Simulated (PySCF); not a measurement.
# C5H5NOSi (SMILES N[SiH2]C#CC#CC=O): what the fields show

| atom | x (Å) | y (Å) | z (Å) |
| --- | --- | --- | --- |
| N | -2.7609 | -0.7817 | 2.2188 |
| Si | -2.5559 | 0.2771 | 0.8797 |
| C | -0.8416 | 0.2720 | 0.1508 |
| C | 0.2886 | 0.2418 | -0.2963 |
| C | 1.5439 | 0.2092 | -0.7965 |
| C | 2.6708 | 0.1862 | -1.2523 |
| C | 3.9841 | 0.1638 | -1.7858 |
| O | 4.9006 | -0.5071 | -1.3835 |
| H | -2.3234 | -0.5643 | 3.0995 |
| H | -2.7591 | -1.7781 | 2.0726 |
| H | -2.7953 | 1.6293 | 1.3797 |
| H | -3.4553 | -0.2000 | -0.1687 |
| H | 4.0992 | 0.8524 | -2.6501 |

Geometry: GFN2-xTB.

Theory: CAM-B3LYP/def2-SVPD, SCF density, gas phase in PySCF 2.14.0.

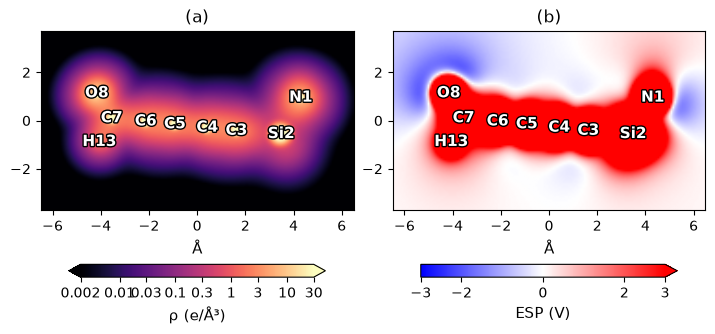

Figure 1. (a) total electron density; (b) molecular electrostatic potential on the plane of atoms N1, Si2 and C3.

**Interpret the plot.**

Atoms in the plane: N, Si, C, O and H.
C–O (1.20 Å): the density is about 3.4 e/Å³ at the midpoint.
C–C (1.22 Å): ρ at the midpoint is about 2.7 e/Å³.
Si–N (1.72 Å): the density is about 1.1 e/Å³ at the midpoint.
C–Si (1.86 Å): ρ at the midpoint is about 0.92 e/Å³.
C–C (1.35 Å): the density is about 2.1 e/Å³ at the midpoint.
In this plane, outside the dense part of the molecule, the potential is most negative (−1.9 V) near O8.

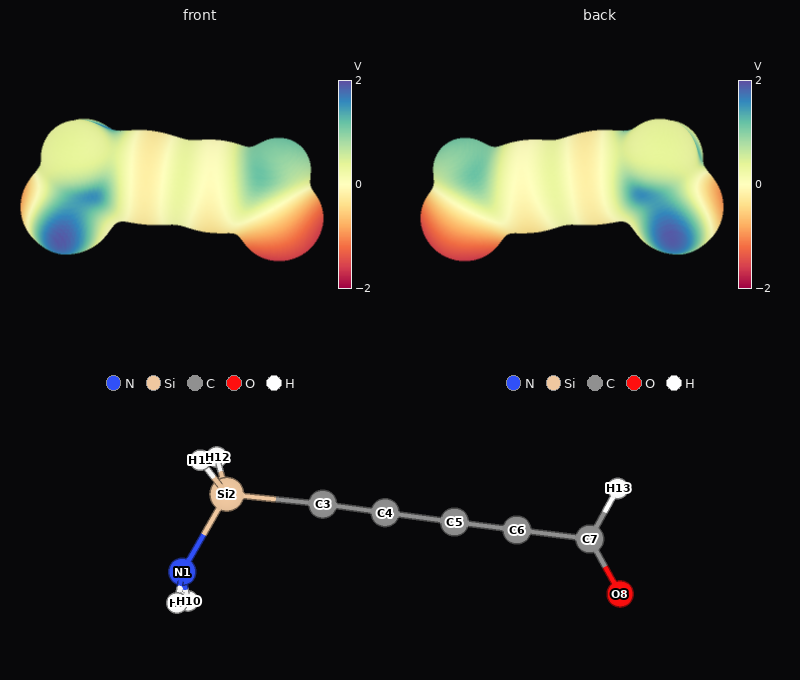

Figure 2. The molecular electrostatic potential painted on the density surface at 0.002 e/bohr³, seen from the front and from behind; the colour scale runs from red (negative) to blue (positive). The bare structure is drawn below in the same view.

**Where is the surface potential most negative and most positive?**

The most negative region (about −1.6 V) lies over O8, the most positive (about +1.9 V) over H9 and H10. O8 is a likely acceptor of a hydrogen bond.

**What dipole moment does the calculation give?**

Its dipole moment is 3.14 D.

Time and hardware: the TDDFT CAM-B3LYP/def2-SVPD run behind this (13 atoms in its input) took 59 s (wall time) on one thread of Arm Neoverse V1, with a peak memory of 0.93 GiB. The host was shared with other jobs, which can slow a run.
